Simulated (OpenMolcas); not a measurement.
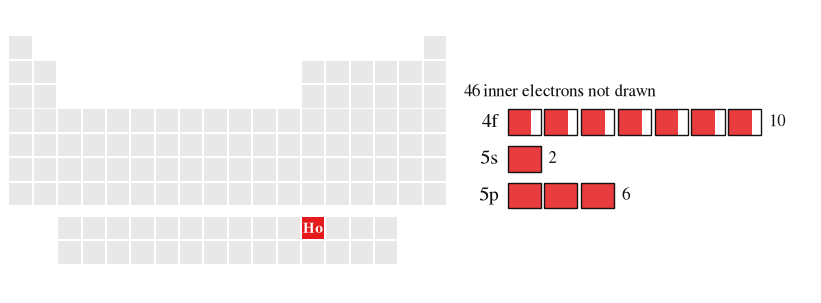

Left, the place of holmium in the periodic table; right, the outer shells of the leading configuration of the lowest level: a box for each of the 2l + 1 orbitals, shaded by the share of the shell that is filled, with the electron count at the right.

Multiconfigurational calculation for Ho³⁺ complex (part 1 of 2)

Ho³⁺ with 8 ligands (F; square antiprism, 2.23 Å), neutralised by 8 outer point charges of +0.62 e, whose field is part of the energies. Computed at this level: state-averaged CASSCF, active space 10 electrons in the shell 4f, basis ANO-RCC-VDZP on the metal and ANO-RCC-VDZP on the ligands, DKH2 scalar Hamiltonian, spin-orbit coupling by RASSI with atomic mean-field integrals (OpenMolcas).

**Input file**
```
&GATEWAY
Coord
9

Ho 0.0 0.0 0.0
F 1.663857 0.689192 1.315103
F -0.689192 1.663857 1.315103
F -1.663857 -0.689192 1.315103
F 0.689192 -1.663857 1.315103
F 1.663857 -0.689192 -1.315103
F 0.689192 1.663857 -1.315103
F -1.663857 0.689192 -1.315103
F -0.689192 -1.663857 -1.315103
Basis=Ho.ANO-RCC-VDZP,F.ANO-RCC-VDZP
Group=NoSym
NoMove
AngMom=0.0 0.0 0.0
AMFI
RICD
XField
8 Angstrom 0
3.454555 1.430923 2.730460 0.625000
-1.430923 3.454555 2.730460 0.625000
-3.454555 -1.430923 2.730460 0.625000
1.430923 -3.454555 2.730460 0.625000
3.454555 -1.430923 -2.730460 0.625000
1.430923 3.454555 -2.730460 0.625000
-3.454555 1.430923 -2.730460 0.625000
-1.430923 -3.454555 -2.730460 0.625000
&SEWARD
&RASSCF
FileOrb=start.orb
Symmetry=1
Spin=5
nActEl=10 0 0
Inactive=67
Ras2=7
CIRoot=35 35 1
SDav=35
CIMx=300
Iter=150 100
PrWF=0.3
OrbListing=Nothing
MaxOrb=0
LevShft=1.0
>>> COPY $Project.JobIph JOB001
&RASSCF
FileOrb=start.orb
Symmetry=1
Spin=3
nActEl=10 0 0
Inactive=67
Ras2=7
CIRoot=162 162 1
SDav=210
CIMx=300
Iter=150 100
PrWF=0.3
OrbListing=Nothing
MaxOrb=0
CIOnly
LevShft=1.0
>>> COPY $Project.JobIph JOB002
&RASSCF
FileOrb=start.orb
Symmetry=1
Spin=1
nActEl=10 0 0
Inactive=67
Ras2=7
CIRoot=162 162 1
SDav=196
CIMx=300
Iter=150 100
PrWF=0.3
OrbListing=Nothing
MaxOrb=0
CIOnly
LevShft=1.0
>>> COPY $Project.JobIph JOB003
&RASSI
NrOfJobIphs=3 30 106 31
1 2 3 4 5 6 7 8 9 10 11 12 13 14 15 16 17 18 19 20 21 22 23 24 25 26 27
28 29 30
1 2 3 4 5 6 7 8 9 10 11 12 13 14 15 16 17 18 19 20 21 22 23 24 25 26 27
28 29 30 31 32 33 34 35 36 37 38 39 40 41 42 43 44 45 46 47 48 49 50 51
52 53 54 55 56 57 58 59 60 61 62 63 64 65 66 67 68 69 70 71 72 73 74 75
76 77 78 79 80 81 82 83 84 85 86 87 88 89 90 91 92 93 94 95 96 97 98 99
100 101 102 103 104 105 106
1 2 3 4 5 6 7 8 9 10 11 12 13 14 15 16 17 18 19 20 21 22 23 24 25 26 27
28 29 30 31
IphNames
JOB001
JOB002
JOB003
EJob
SpinOrbit
DIPRint=1.0
SOCoupling=1000.0
Subsets=2
Property=9
'ANGMOM' 1 'ANGMOM' 2 'ANGMOM' 3 'MLTPL  1' 1 'MLTPL  1' 2 'MLTPL  1' 3
'AMFI' 1 'AMFI' 2 'AMFI' 3
SOProperty=3
'ANGMOM' 1 'ANGMOM' 2 'ANGMOM' 3
```

The file start.orb holds starting orbitals from an earlier step. A driver script formed the levels outside the program, from RASSI's spin-orbit matrix and the active-space energies, averaged over the components of each term or state.

Hardware: 1 thread of Arm Neoverse V1, 24 GiB of memory available, shared host.

Launched with:
```bash
OMP_NUM_THREADS=1 MOLCAS_MEM=2457 MOLCAS_PROJECT=a pymolcas a.inp > a.log  # once for each step of the input, in one work folder
```

**Output (extracts)**
```
--- SEWARD ---
Basis set label: HO.ANO-RCC...7S6P4D2F1G.

      Electronic valence basis set:
      ------------------
      Associated Effective Charge  67.000000 au
      Associated Actual Charge     67.000000 au
      Nuclear Model: Point charge

      Shell  nPrim  nBasis  Cartesian Spherical Contaminant
         s      25       7        X
         p      22       6        X
         d      15       4                 X
         f      11       2                 X
         g       4       1                 X
                  Relativistic Douglas-Kroll-Hess integrals:
                    - DKH order of Hamiltonian: 2
                    - DKH order of Properties : 0
                  Atomic mean-field integrals
--- RASSCF ---
Wave function specifications:
      -----------------------------

      Number of closed shell electrons         134
      Number of electrons in active shells      10
      Max number of holes in RAS1 space          0
      Max nr of electrons in RAS3 space          0
      Number of inactive orbitals               67
      Number of active orbitals                  7
      Number of secondary orbitals             106
      Spin quantum number                      2.0
      State symmetry                             1
Orbital specifications:
      -----------------------

      Symmetry species                           1
                                                 a
      Frozen orbitals                            0
      Inactive orbitals                         67
      Active orbitals                            7
      RAS1 orbitals                              0
      RAS2 orbitals                              7
      RAS3 orbitals                              0
      Secondary orbitals                       106
      Deleted orbitals                           0
      Number of basis functions                180
      Number of CSFs                            35
      Number of root(s) required                35
      Iter CI   SX   CI       RASSCF       Energy    max ROT     max BLB   max BLB  Level Ln srch  Step   QN
          iter iter root      energy       change     param      element    value   shift minimum  type update
 Nr of preliminary CI iterations:   1
      Total energies have been shifted. Add               -13000.00 au
        1   1   10    0  -402.27985305    0.00E+00  -5.02E-02   46 138 1 -3.57E-01*  1.35   0.00    SX    NO
        2   1   11    0  -403.28654580   -1.01E+00* -2.49E-02   46 138 1 -1.19E-01*  0.83   0.00    SX    NO
        3   1   11    0  -403.43480178   -1.48E-01* -1.04E-02   73  85 1  5.78E-02*  0.87   0.00    SX    NO
        4   1   11    0  -403.45398807   -1.92E-02*  8.51E-03   71  83 1 -4.46E-02*  0.76   0.00    SX    NO
        5   1   10    0  -403.46048538   -6.50E-03* -2.86E-03   73  85 1  3.30E-02*  0.82   0.90    QN   YES
        6   1   10    0  -403.46408896   -3.60E-03* -1.77E-03   71  83 1  1.05E-02*  0.79   1.64    LS   YES
        7   1    9    0  -403.46474186   -6.53E-04*  9.94E-04   27  99 1 -5.46E-03*  0.77   1.04    QN   YES
        8   1    9    0  -403.46502899   -2.87E-04*  9.20E-04   64 172 1 -2.57E-03*  0.78   1.94    LS   YES
        9   1    9    0  -403.46511676   -8.78E-05* -3.60E-04   27 108 1 -2.20E-03*  0.78   1.01    QN   YES
       10   1    8    0  -403.46515374   -3.70E-05* -1.60E-04   27 108 1 -7.73E-04*  0.78   1.45    LS   YES
       11   1    8    0  -403.46515758   -3.84E-06* -1.16E-04   64 172 1  1.02E-03*  0.78   1.00    QN   YES
       12   1    7    0  -403.46516136   -3.78E-06* -5.69E-05   64 172 1  2.90E-04*  0.78   1.49    LS   YES
       13   1    7    0  -403.46516180   -4.39E-07*  3.20E-05   27 108 1  1.62E-04*  0.78   1.00    QN   YES
       14   1    6    0  -403.46516201   -2.04E-07* -1.19E-05   27 108 1  4.66E-05   0.78   1.20    QN   YES
       15   1    6    0  -403.46516203   -2.42E-08* -1.78E-05   68  80 1  1.31E-05   0.78   2.50    LS   YES
       16   1    6    0  -403.46516201    1.94E-08* -9.97E-06   27 108 1 -5.74E-05   0.78   0.20    LS   YES
       17   1    6    0  -403.46516203   -2.15E-08* -3.01E-06   27 108 1 -2.25E-05   0.78   1.08    QN   YES
       18   1    5    0  -403.46516203    2.45E-09   1.73E-06   27 108 1 -6.36E-06   0.78   0.17    QN   YES
      Convergence after 18 iterations
       19   1    5    0  -403.46516203   -8.62E-10   1.73E-06   25  97 1 -2.50E-06   0.78   0.17    QN   YES
      Natural orbitals and occupation numbers for root  1
      sym 1:   1.913201   1.215332   1.784664   1.000003   1.784665   1.215336   1.086799
      Natural orbitals and occupation numbers for root  2
      sym 1:   1.000003   1.215332   1.784665   1.086799   1.913201   1.215336   1.784664
      Natural orbitals and occupation numbers for root  3
      sym 1:   1.500000   1.269255   1.500000   1.461490   1.500000   1.269255   1.500000
::    RASSCF root number  1 Total energy: -13403.54649826
::    RASSCF root number  2 Total energy: -13403.54649826
::    RASSCF root number  3 Total energy: -13403.54634468
::    RASSCF root number  4 Total energy: -13403.54634071
::    RASSCF root number  5 Total energy: -13403.54593246
::    RASSCF root number  6 Total energy: -13403.54593246
::    RASSCF root number  7 Total energy: -13403.54556644
::    RASSCF root number  8 Total energy: -13403.54556644
::    RASSCF root number  9 Total energy: -13403.54556038
::    RASSCF root number 10 Total energy: -13403.54556038
::    RASSCF root number 11 Total energy: -13403.54522631
::    RASSCF root number 12 Total energy: -13403.54522631
::    RASSCF root number 13 Total energy: -13403.54492333
::    RASSCF root number 14 Total energy: -13403.46573368
::    RASSCF root number 15 Total energy: -13403.46573368
::    RASSCF root number 16 Total energy: -13403.46518056
::    RASSCF root number 17 Total energy: -13403.46503303
::    RASSCF root number 18 Total energy: -13403.46500464
::    RASSCF root number 19 Total energy: -13403.46500464
::    RASSCF root number 20 Total energy: -13403.46484082
::    RASSCF root number 21 Total energy: -13403.46484082
::    RASSCF root number 22 Total energy: -13403.41987532
::    RASSCF root number 23 Total energy: -13403.41987296
::    RASSCF root number 24 Total energy: -13403.41976608
::    RASSCF root number 25 Total energy: -13403.41956680
::    RASSCF root number 26 Total energy: -13403.41956680
::    RASSCF root number 27 Total energy: -13403.41881357
::    RASSCF root number 28 Total energy: -13403.41881357
::    RASSCF root number 29 Total energy: -13403.41773632
::    RASSCF root number 30 Total energy: -13403.41773632
--- RASSCF ---
Wave function specifications:
      -----------------------------

      Number of closed shell electrons         134
      Number of electrons in active shells      10
      Max number of holes in RAS1 space          0
      Max nr of electrons in RAS3 space          0
      Number of inactive orbitals               67
      Number of active orbitals                  7
      Number of secondary orbitals             106
      Spin quantum number                      1.0
      State symmetry                             1
Orbital specifications:
      -----------------------

      Symmetry species                           1
                                                 a
      Frozen orbitals                            0
      Inactive orbitals                         67
      Active orbitals                            7
      RAS1 orbitals                              0
      RAS2 orbitals                              7
      RAS3 orbitals                              0
      Secondary orbitals                       106
      Deleted orbitals                           0
      Number of basis functions                180
      Number of CSFs                           210
      Number of root(s) required               162
      Iter CI   SX   CI       RASSCF       Energy    max ROT     max BLB   max BLB  Level Ln srch  Step   QN
          iter iter root      energy       change     param      element    value   shift minimum  type update
 Nr of preliminary CI iterations:   1
        1   1    0    0-13403.35562233    0.00E+00   0.00E+00   70  82 1 -9.89E-03*  0.00   0.00    SX    NO
      Natural orbitals and occupation numbers for root  1
      sym 1:   1.432225   1.417205   1.450324   1.400492   1.450324   1.417205   1.432225
      Natural orbitals and occupation numbers for root  2
      sym 1:   1.432248   1.417185   1.450366   1.400403   1.450366   1.417185   1.432248
      Natural orbitals and occupation numbers for root  3
      sym 1:   1.424863   1.424106   1.450625   1.425804   1.420400   1.424110   1.430091
::    RASSCF root number  1 Total energy: -13403.44987761
::    RASSCF root number  2 Total energy: -13403.44986893
::    RASSCF root number  3 Total energy: -13403.44985587
::    RASSCF root number  4 Total energy: -13403.44985587
::    RASSCF root number  5 Total energy: -13403.44983475
::    RASSCF root number  6 Total energy: -13403.44983475
::    RASSCF root number  7 Total energy: -13403.44976397
::    RASSCF root number  8 Total energy: -13403.44976397
::    RASSCF root number  9 Total energy: -13403.44975073
::    RASSCF root number 10 Total energy: -13403.44975073
::    RASSCF root number 11 Total energy: -13403.44968622
::    RASSCF root number 12 Total energy: -13403.44968622
::    RASSCF root number 13 Total energy: -13403.44966322
::    RASSCF root number 14 Total energy: -13403.44966322
::    RASSCF root number 15 Total energy: -13403.44965611
::    RASSCF root number 16 Total energy: -13403.42344731
::    RASSCF root number 17 Total energy: -13403.42344731
::    RASSCF root number 18 Total energy: -13403.42331312
::    RASSCF root number 19 Total energy: -13403.42330026
::    RASSCF root number 20 Total energy: -13403.42320766
::    RASSCF root number 21 Total energy: -13403.42320766
::    RASSCF root number 22 Total energy: -13403.42271708
::    RASSCF root number 23 Total energy: -13403.42271708
::    RASSCF root number 24 Total energy: -13403.42270657
::    RASSCF root number 25 Total energy: -13403.42270657
::    RASSCF root number 26 Total energy: -13403.42246642
::    RASSCF root number 27 Total energy: -13403.41311286
::    RASSCF root number 28 Total energy: -13403.41311286
::    RASSCF root number 29 Total energy: -13403.41308221
::    RASSCF root number 30 Total energy: -13403.41308221
--- RASSCF ---
Wave function specifications:
      -----------------------------

      Number of closed shell electrons         134
      Number of electrons in active shells      10
      Max number of holes in RAS1 space          0
      Max nr of electrons in RAS3 space          0
      Number of inactive orbitals               67
      Number of active orbitals                  7
      Number of secondary orbitals             106
      Spin quantum number                      0.0
      State symmetry                             1
Orbital specifications:
      -----------------------

      Symmetry species                           1
                                                 a
      Frozen orbitals                            0
      Inactive orbitals                         67
      Active orbitals                            7
      RAS1 orbitals                              0
      RAS2 orbitals                              7
      RAS3 orbitals                              0
      Secondary orbitals                       106
      Deleted orbitals                           0
      Number of basis functions                180
      Number of CSFs                           196
      Number of root(s) required               162
      Iter CI   SX   CI       RASSCF       Energy    max ROT     max BLB   max BLB  Level Ln srch  Step   QN
          iter iter root      energy       change     param      element    value   shift minimum  type update
 Nr of preliminary CI iterations:   1
        1   1    0    0-13403.27437079    0.00E+00   0.00E+00   70  82 1 -1.63E-02*  0.00   0.00    SX    NO
      Natural orbitals and occupation numbers for root  1
      sym 1:   1.581079   1.306532   1.591550   1.041678   1.581079   1.306532   1.591549
      Natural orbitals and occupation numbers for root  2
      sym 1:   1.603749   1.362880   1.785863   1.112542   1.522183   1.339494   1.273290
      Natural orbitals and occupation numbers for root  3
      sym 1:   1.603749   1.362880   1.273290   1.112542   1.785863   1.339494   1.522182
::    RASSCF root number  1 Total energy: -13403.39156149
::    RASSCF root number  2 Total energy: -13403.39144337
::    RASSCF root number  3 Total energy: -13403.39144337
::    RASSCF root number  4 Total energy: -13403.39138452
::    RASSCF root number  5 Total energy: -13403.39138452
::    RASSCF root number  6 Total energy: -13403.39115215
::    RASSCF root number  7 Total energy: -13403.39115215
::    RASSCF root number  8 Total energy: -13403.39108536
::    RASSCF root number  9 Total energy: -13403.39108536
::    RASSCF root number 10 Total energy: -13403.39090357
::    RASSCF root number 11 Total energy: -13403.39090356
::    RASSCF root number 12 Total energy: -13403.39083975
::    RASSCF root number 13 Total energy: -13403.39083975
::    RASSCF root number 14 Total energy: -13403.39075603
::    RASSCF root number 15 Total energy: -13403.39075603
::    RASSCF root number 16 Total energy: -13403.39067315
::    RASSCF root number 17 Total energy: -13403.39066569
::    RASSCF root number 18 Total energy: -13403.37433790
::    RASSCF root number 19 Total energy: -13403.37370354
::    RASSCF root number 20 Total energy: -13403.37370354
::    RASSCF root number 21 Total energy: -13403.37305960
::    RASSCF root number 22 Total energy: -13403.37305960
::    RASSCF root number 23 Total energy: -13403.36113383
::    RASSCF root number 24 Total energy: -13403.36113383
::    RASSCF root number 25 Total energy: -13403.36036502
::    RASSCF root number 26 Total energy: -13403.36036502
::    RASSCF root number 27 Total energy: -13403.35957405
::    RASSCF root number 28 Total energy: -13403.35957405
::    RASSCF root number 29 Total energy: -13403.35948592
::    RASSCF root number 30 Total energy: -13403.35946638
```

(Continued in part 2.) Outcome of the run: converged.

Run time: the OpenMolcas run behind this (9 atoms in its input) needed 4.1 min (wall time) on one thread of Arm Neoverse V1. The machine was shared with other jobs, which can slow a run.
